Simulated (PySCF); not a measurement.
**C4H10O2Si (SMILES CCCC(=O)O[SiH3]): density, localisation and related maps**

The calculation's input:

```
{"job": {"kind": "nmr", "xc": "PBE0", "basis": "pcSseg-1", "pop": false}, "charge": 0, "multiplicity": 1}
C     -2.948900    -0.181000    -0.019200
C     -1.573800    -0.628700     0.459100
C     -0.475700     0.286400    -0.073900
C      0.901500    -0.125200     0.380800
O      1.154400    -1.063300     1.086700
O      1.846200     0.681500    -0.093300
Si     3.463800     0.488400     0.233700
H     -3.000000    -0.195500    -1.105900
H     -3.162700     0.830300     0.320900
H     -3.719600    -0.841900     0.368700
H     -1.540200    -0.627700     1.549600
H     -1.378700    -1.650300     0.129300
H     -0.474400     0.293500    -1.167200
H     -0.636900     1.317300     0.253100
H      3.907100    -0.801700    -0.279900
H      3.680400     0.600800     1.670900
H      3.950500     1.629000    -0.530000
```

Run with:

```sh
OMP_NUM_THREADS=1 python probes_run.py task.json out
```

Geometry: GFN2-xTB, NEB image 0 of 0 to 8.

The calculation used PBE0/pcSseg-1, SCF density, gas phase, non-relativistic in PySCF 2.14.0.

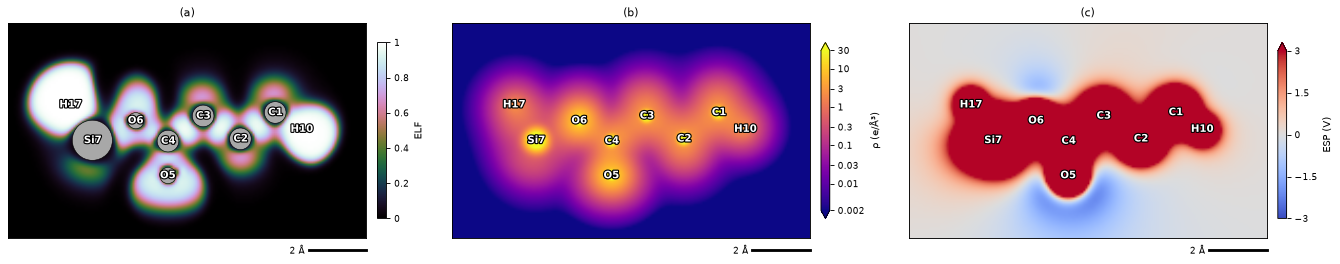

Figure 1. (a) ELF; (b) electron density; (c) molecular electrostatic potential on the plane of atoms O6, Si7 and H17. Grey discs cover the atomic cores in the ELF map.

Q: What does the map show?

A: Atoms in the plane: C, O, Si and H.
C–O (1.20 Å): ρ at the midpoint is about 3.4 e/Å³; the ELF peaks at about 0.85 between the atoms; a short, multiple covalent bond.
C–C (1.51 Å): ρ is about 1.7 e/Å³ halfway; the ELF peaks at about 0.95 between the atoms, as expected for a shared electron pair.
Si–O (1.66 Å): ρ at the midpoint is about 1.1 e/Å³; the ELF peaks at about 0.90 between the atoms, as expected for a polar covalent bond.
C–H (1.09 Å): ρ is about 2 e/Å³ halfway; the ELF climbs to about 1 towards the hydrogen, as it does in any bond to H: an ordinary covalent bond to hydrogen.
C–O (1.33 Å): the density is about 2.5 e/Å³ at the midpoint; the ELF peaks at about 0.85 between the atoms (a shared but strongly polarised pair).
The ELF also peaks beside O5 and O6, away from the bonds: lone-pair regions.
In this plane, outside the dense part of the molecule, the potential is most negative (−2.1 V) near O5.

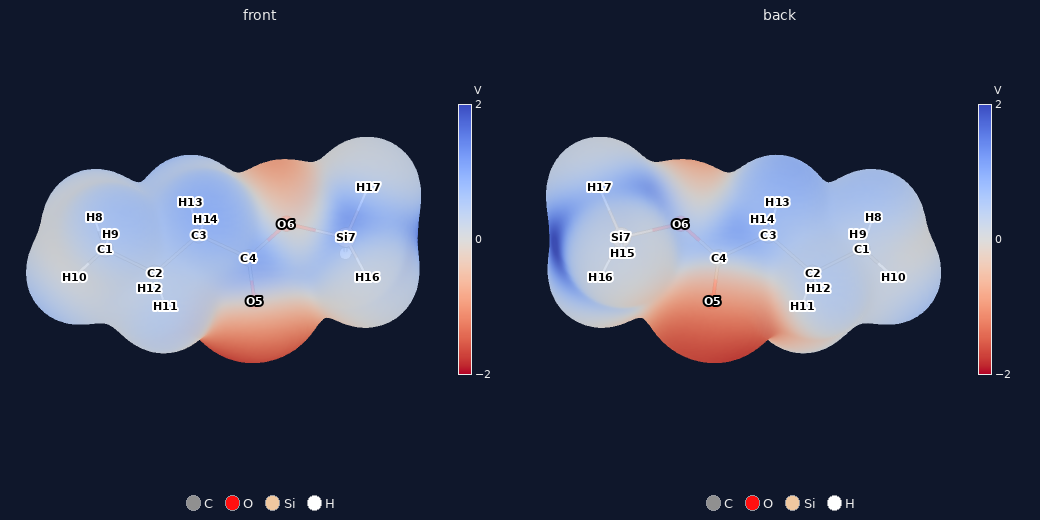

Figure 2. The electrostatic potential painted on the density surface at 0.002 e/bohr³, seen from the front and from behind; red is negative and blue positive.

Q: Where is the surface potential most negative and most positive?

A: The most negative region (about −1.7 V) lies over O5, the most positive (about +1.9 V) over Si7. O5 is a likely acceptor of a hydrogen bond.

Q: What dipole moment does the calculation give?

A: Its dipole moment is 1.65 D.

Cost: the PBE0/pcSseg-1 NMR shielding run behind this (17 atoms in its input) took 87 s of wall time on one thread (processor not recorded).
